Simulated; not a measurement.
# NiPt in the L11 ordering: electron–phonon coupling and resistivity, part 2 of 4

Question: is the lattice of NiPt in the L11 ordering stable, and if so, what are its coupling constant and resistivity?

DFT LDA, scalar-relativistic, plane waves, PAW.

So far. Step 2 (Relaxation): The largest force is now zero by symmetry and the largest stress component 0.016 GPa.

The structure was built from a prototype and need not be the compound's stable phase.

**3. Relaxing tightly for phonons**

No force is left; the cell is relaxed once more with another smearing and tight thresholds.

The input, input.yaml:

```yaml
crystal:
  lattice:
    - [3.6448023253, 1.7645341845, 1.7645341845]
    - [1.7645341845, 3.6448023253, 1.7645341845]
    - [1.7645341845, 1.7645341845, 3.6448023253]
  atoms:
    - { symbol: Ni, position: [0.0, 0.0, 0.0], spin: 0.78 }
    - { symbol: Pt, position: [0.5, 0.5, 0.5], spin: 0.23 }
kpoints:
  mp_grid: { grid: [15, 15, 15] }
hamiltonian:
  xc: lda
scf:
  occupations: { method: gaussian, width: 0.15 }
output:
  forces: true
  stress: true
  eigenvalues: true
  populations: true
  write_density: true
  write_potential: true
  elf: true
  volumetric_format: npy
magnetization:
  spin_polarized: true
relax:
  adjacent_minimum: "off"
  f_tol: 0.001
  max_steps: 60
  cell: { stress_tol: 0.01 }
```

Run with:

```bash
> dft run input.yaml --threads 4 --pin off --max-ram 8192MiB --backend cpu --events-out ev --progress --plain --runs-dir out
```

Numbers of over 12 decimals in the logs are rounded to 6 here.

Output:

```text
[the first part of the log is left out]
  E_ewald      = -5776.402231
  E_core_change = 0.897990  (= ΣΔE_core)
  E_smearing   = -0.037146  (= −TS)
  E_closure    = 0.000000  (closes the sum)
  Σ components = -18018.436217   (vs F -18018.436217, Δ=0.00e0)
[...]
--- Stress (GPa, compression-positive) ---
       -0.001455       0.002675       0.002675
        0.002675      -0.001455       0.002675
        0.002675       0.002675      -0.001455
  P = ⅓ Tr σ = -0.0015 GPa (-0.015 kbar)
--- Band table (eV; the first three rows and the last of 688) ---
[...]
--- Relaxed structure (3 steps of the walk, 3 accepted, 1 SCFs on fresh bases) ---
[...]
cell:  # Å, volume = 25.3683 Å³
    - [3.645205, 1.764863, 1.764863]
    - [1.764863, 3.645205, 1.764863]
    - [1.764863, 1.764863, 3.645205]
  atoms:
    - { symbol: Ni, position: [0, 0, 0] }
    - { symbol: Pt, position: [0.500000, 0.500000, 0.500000] }
--- Löwdin populations: 2 sites ---
  site symbol       q [e]    m [muB]
     0     Ni     17.6820     0.6770
     1     Pt     17.9406     0.2260
  spilling = 0.010483 (of n_electrons = 36.000000)
```

Elapsed: 34 s, on 4 threads of Arm Neoverse V2, shared host; peak memory 0.61 GiB; 2.2 min of CPU time.

Little changed from the start: no atom moved by 0.005 Å and no cell edge by 0.1 %.

This step gave:

| Quantity | Value |
| --- | --- |
| magnetization | 0.8768 μB |
| absolute magnetization | 0.9369 μB |
| site moments | 0.7005, 0.1997 μB |
| pressure | -0.001455 GPa |

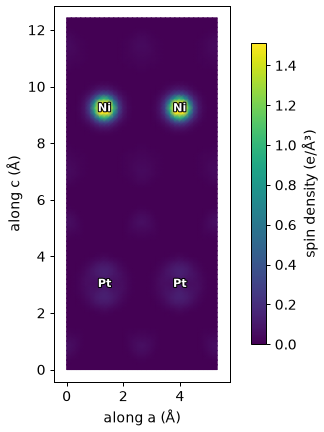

Spin density in the ac plane of the conventional cell at fractional y = 0.000, with atoms of Ni and Pt within 0.2 Å of it. The map starts off the cell's origin, so that atoms lie inside it.

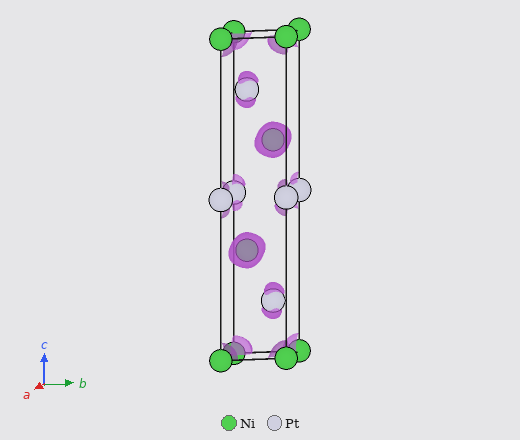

Surface of spin density = 0.087 e/Å³, which holds about 70 % of the integral of its size.

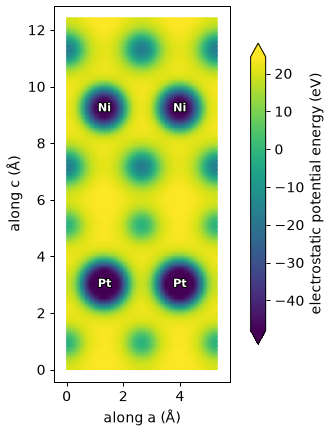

Electrostatic potential energy in the ac plane of the conventional cell at fractional y = 0.000, with atoms of Ni and Pt within 0.2 Å of it. With pseudopotentials it is smooth inside the atoms' cores, unlike the true potential. The map starts off the cell's origin, so that atoms lie inside it.

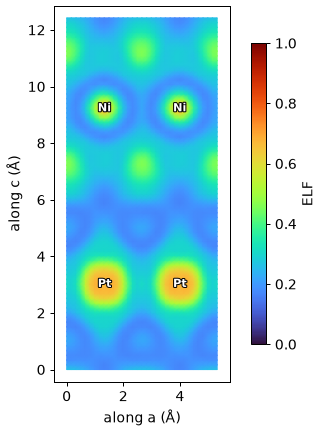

ELF in the ac plane of the conventional cell at fractional y = 0.000, with atoms of Ni and Pt within 0.2 Å of it. It is the smooth field of the valence electrons, not physical close to the nuclei. The map starts off the cell's origin, so that atoms lie inside it.

The largest force is now zero by symmetry and the largest stress component 0.0027 GPa, small enough for phonons.

**4. Phonons by linear response: q 2×2×2, k 8×8×8**

Before any scattering is computed, the phonons show whether the structure is a minimum.

The input, input.yaml:

```yaml
crystal:
  lattice:
    - [3.6452046946, 1.7648633722, 1.7648633722]
    - [1.7648633722, 3.6452046946, 1.7648633722]
    - [1.7648633722, 1.7648633722, 3.6452046946]
  atoms:
    - { symbol: Ni, position: [0.0, 0.0, 0.0], spin: 0.77 }
    - { symbol: Pt, position: [0.5, 0.5, 0.5], spin: 0.22 }
kpoints:
  mp_grid: { grid: [8, 8, 8] }
hamiltonian:
  xc: lda
scf:
  occupations: { method: gaussian, width: 0.15 }
output:
  eigenvalues: true
  populations: true
magnetization:
  spin_polarized: true
phonons:
  method: dfpt
  qmesh: [2, 2, 2]
  temperatures: { t_max: 1000, t_step: 50 }
  qpath:
    path:
      - [[0.0, 0.0, 0.0], [0.5, 0.5, 0.5], [0.8104396, 0.1895604, 0.5]]
      - [[0.5, -0.1895604, 0.1895604], [0.5, 0.0, 0.0], [0.0, 0.0, 0.0], [0.3447802, -0.3447802, 0.0]]
      - [[0.6552198, 0.0, 0.3447802], [0.5, 0.0, 0.5], [0.0, 0.0, 0.0]]
    npoints: 10
```

Output:

```text
[...]
Crystal: 2 atoms, lattice volume = 25.368 Å³
Basis set: ecut = 420 eV, 523 PW (Γ), exchange–correlation on 60×60×60 points (8 copies of the dense FFT grid, shifted against one another)
Bands: 23, of which v1, the nominal top of the filled ones, is band 18 counted from 1 (17 counted from 0)
Symmetry: 12 space group operations
[...]
k-points: 65 of 512
[...]
Starting moments: Σ|m| = 0.99 μB on 2 of 2 sites
[...]
SCF 1 converged in 14 iterations: F = -18018.418903 eV  dr2 = 5.30e-11
[...]
a single point of the input's cell can leave the moments in the input for a lower state (scf.lower_state_search): this run first made a single point of its cell. This run's own SCFs start from the density of the state that the single point found, with the moments in the input. The single point stayed on the moments in the input.
[...]
Stability of the state it starts from, as read at its close in the collinear treatment: not read negative (Ritz values of 1 − χ₀K, real part plus size of imaginary part, from 0.71 to 1.0, by its mixing steps under the symmetry group of the SCF that read it); its run was given moments
[...]
SCF iter   1: F=—  HF=-18018.418896 eV  |F-HF|=—  |Δ(HF+E_count)|=         —  Δρ=1.20e-6 (↑1.20e-6 ↓3.82e-7)  dr2=1.50e-10  dr2_m=1.29e-10  M=1.007 μB ∫|m|=1.063 μB  β_m=0.65  ethr=1.62e-8  ⟨swp⟩=3.2  Hψ=20409  notcnv=0
eigensolver tolerance schedule: the retry pair's looser diagonalisation over-reported the residual by 38866.84 of it (diagonalisation noise at 0.25 of the residual, at the tolerance the schedule requests for it); recorded, not acted on — ethr = c·dr2/N_el stays at c = 1.0e-1
[...]
SCF iter   2: F=—  HF=-18018.418903 eV  |F-HF|=—  |Δ(HF+E_count)|=   6.90e-6  Δρ=1.31e-6 (↑6.41e-7 ↓1.31e-6)  dr2=5.34e-10  dr2_m=3.00e-11  M=1.007 μB ∫|m|=1.063 μB  β_m=0.30  ethr=1.00e-12  ⟨swp⟩=3.1  Hψ=7525  notcnv=0
[...]
SCF iter   8: F=-18018.418903 eV  HF=-18018.418903 eV  |F-HF|=7.28e-12  |Δ(HF+E_count)|=  3.64e-12  Δρ=3.31e-8 (↑1.25e-8 ↓3.31e-8)  dr2=4.35e-13  dr2_m=7.25e-14  M=1.007 μB ∫|m|=1.063 μB  ethr=1.00e-12  ⟨swp⟩=3.0  Hψ=11069  notcnv=0
SCF 2 converged in 8 iterations: F = -18018.418903 eV  dr2 = 4.35e-13
[...]
SCF iter   7: F=-18018.418903 eV  HF=-18018.418903 eV  |F-HF|=3.64e-12  |Δ(HF+E_count)|=    0.00e0  Δρ=1.27e-7 (↑5.96e-8 ↓1.27e-7)  dr2=5.46e-12  dr2_m=3.63e-13  M=1.007 μB ∫|m|=1.063 μB  ethr=1.00e-12  ⟨swp⟩=2.0  Hψ=5196  notcnv=0
SCF 3 converged in 7 iterations: F = -18018.418903 eV  dr2 = 5.46e-12
phonons: the bands overlap, so this run is a metal and interpolates without the dipole-dipole term. If the crystal is really an insulator or semiconductor, its LO-TO splitting is missing
NSCF: frozen V_eff on 65 k-points
[...]
DFPT response loops at q = (0, 0, 0) (fractional): preconditioner auto → Kerker (q_TF=auto, 2.892 Å⁻¹) (partly filled bands, converged f_vac=0.000); β = 1.00, the filter's whole step (`scf.mixing.beta` (0.30) is not read by the response loops under this deck's `scf.mixing.preconditioner`; to damp them name `kerker` or `kerker_dos`, under which they read `scf.mixing.beta`, and type it under 1.00, their step now; both keys bind the ground state too); Broyden in place of MSR1
[...]
SCF converged after 8 iterations
Magnetization: 1.0068 μB (18.5034 up, 17.4966 down)
Absolute magnetization: 1.0635 μB (∫|ρ↑−ρ↓|, with the PAW one-centre terms)
[...]
Per-site moments (μB) at R_I (Å): [(0.760613, 1.063506), (0.263945, 1.063506)]
Free energy (F): -18018.418903 eV
[...]
Internal energy: -18018.380472 eV  (E = F + TS)
E sigma→0 (E₀):  -18018.399688 eV
Entropy (-TS):   -0.038430 eV (-19.215 meV/atom)
Fermi energy:    21.485094 eV
[...]
--- Band table (eV; the first three rows and the last of 130) ---
  k-point 0 ↑: bands = [... 14 lower, 18.9761, 20.1256, 20.1256, 21.2929, 21.2929, 21.4124, 28.3136, 36.8209, ... 1 higher]
  k-point 1 ↑: bands = [... 14 lower, 19.0817, 19.6234, 19.9793, 20.1952, 21.1280, 23.7318, 28.4586, 37.3500, ... 1 higher]
  k-point 2 ↑: bands = [... 14 lower, 19.1983, 19.2049, 19.9497, 20.4576, 20.7595, 25.7680, 29.4466, 33.2223, ... 1 higher]
  k-point 64 ↓: bands = [... 14 lower, 20.1501, 20.1501, 20.3061, 20.3061, 20.7454, 20.7454, 34.9615, 37.4326, ... 1 higher]
--- Phonons (Γ-DFPT): 2 representative perturbations + reference (Σ response iterations 6) ---
  ASR residual: 4.289e-5 → 0.000e0 eV/Å²; symmetrization residual: 5.759e-6 eV/Å²
  ASR residual per site (eV/Å²): 2.06e-5 4.29e-5
  Γ frequencies (cm⁻¹): 0.00 0.00 0.00 139.40 139.40 268.72
--- Phonons (arbitrary-q DFPT): 4 irreducible q on the 2×2×2 mesh ---
  q = [0.0000, 0.0000, 0.0000] (star 1, of the zone-centre solve; hermiticity 1.87e-6, symmetrization 2.95e-13): -0.00 -0.00 0.00 139.40 139.40 268.72
  q = [0.0000, 0.0000, -0.5000] (star 3, 4 solved perturbations in 820 linear systems a pass and spin channel, the states on 260 of 512 k-point pairs; hermiticity 7.14e-7, symmetrization 1.73e-13): 114.23 137.06 149.30 168.65 220.97 238.28
[...]
q = [-0.5000, -0.5000, -0.5000] (star 1, 2 solved perturbations on 150 of 512 k-point pairs; hermiticity 8.44e-13, symmetrization 6.42e-13): 61.27 61.27 123.45 123.45 137.11 251.30
  sum rule: each row above includes the acoustic sum rule's correction from the zone centre's row sums; it moved no ω² by more than (0.40 cm⁻¹)²
  mesh force constants: q→R imaginary residual 1.29e-17; ASR residual 4.289e-5 → 0.000e0 eV/Å²; symmetrization residual 1.066e-14 eV/Å²
  interpolated dispersion: 73 rows × 6 modes
  density of states and harmonic sums: on the 28×28×28 q-mesh, interpolated from the force constants of a 2×2×2 supercell (no non-analytic term)
  largest difference from the sums on the solved wave vectors: F 6.87e-2 eV, S 1.01e-4 and C_V 3.23e-5 eV/K
  zero-point energy: 0.059324 eV/cell   skipped modes (ω ≤ 0): 3   left out of the sums: 2.28e-5 of the cell's modes: C_V's classical limit lies that fraction below 3 k_B per atom; for a crystal, a wire or a layer, F and S can be off by more, and a phonons.interpolated_qmesh denser along its periods is the remedy for the sampling
--- Löwdin populations: 2 sites ---
  site symbol       q [e]    m [muB]
     0     Ni     17.6717     0.7384
     1     Pt     17.9509     0.2957
  spilling = 0.010482 (of n_electrons = 36.000000)
```

Wall time 98 s (4 threads); peak memory 1.2 GiB; 6.3 min of CPU time.

This step gave:

```
magnetization                                                                  : 1.007 μB
absolute magnetization                                                         : 1.063 μB
site moments                                                                   : 0.7606, 0.2639 μB
zero point energy                                                              : 0.05932 eV/cell
share of imaginary modes in the plain interpolation between solved wavevectors : 0
highest frequency, solved or plainly interpolated                              : 268.7 cm⁻¹
Debye temperature (second moment)                                              : 315 K
```

Solved on the 2×2×2 mesh alone; all other wavevectors are interpolated. The phonon branches at the labelled points (cm⁻¹):

```csv
point,branch 1,branch 2,branch 3,branch 4,branch 5,branch 6
Γ,0,0,0,139,139,269
T,61,61,123,123,137,251
H2,85,155,175,188,198,254
jump to H0,85,155,175,188,198,254
L,114,137,149,169,221,238
Γ,0,0,0,139,139,269
S0,86,156,174,193,196,253
jump to S2,86,156,174,193,196,253
F,73,111,169,183,210,267
Γ,0,0,0,139,139,269
```

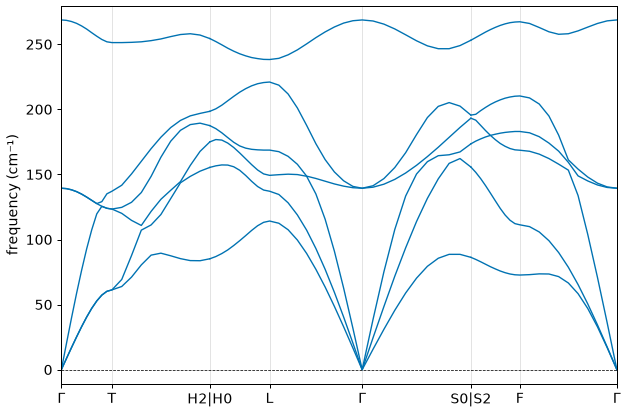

Phonon branches along the path.

Lowest modes at the softest wavevector of the mesh. Modes at q = (0.500, 0.500, 0.500), with each element's share of the kinetic energy:

```csv
mode,frequency (cm⁻¹),Ni %,Pt %
1,61.3,0,100
2,61.3,0,100
3,123.4,100,0
4,123.4,100,0
5,137.1,0,100
6,251.3,100,0
```

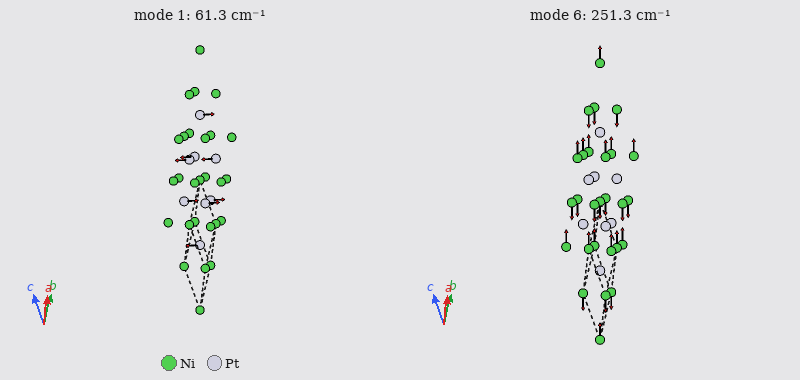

Displacement patterns of modes 1 and 6 at q = (0.500, 0.500, 0.500); arrows are exaggerated. 2×2×2 cells are drawn. The axes are those of the cell as run, not the conventional ones. Some periodic images of atoms are drawn too.

Among the solved wavevectors the lowest mode, translations apart, is 61.3 cm⁻¹, so these are real on this k mesh.

[end of part 2 of 4]

[Logs are printed without paths, hosts, clocks, repeated set-up lines and the standing remarks that a program may print on its own settings, such as how far it seeks lower states.]

[Hosts, paths, dates, database ids (printed as entryN), source tags and the programs' standing remarks are cut or masked in the printed files.]
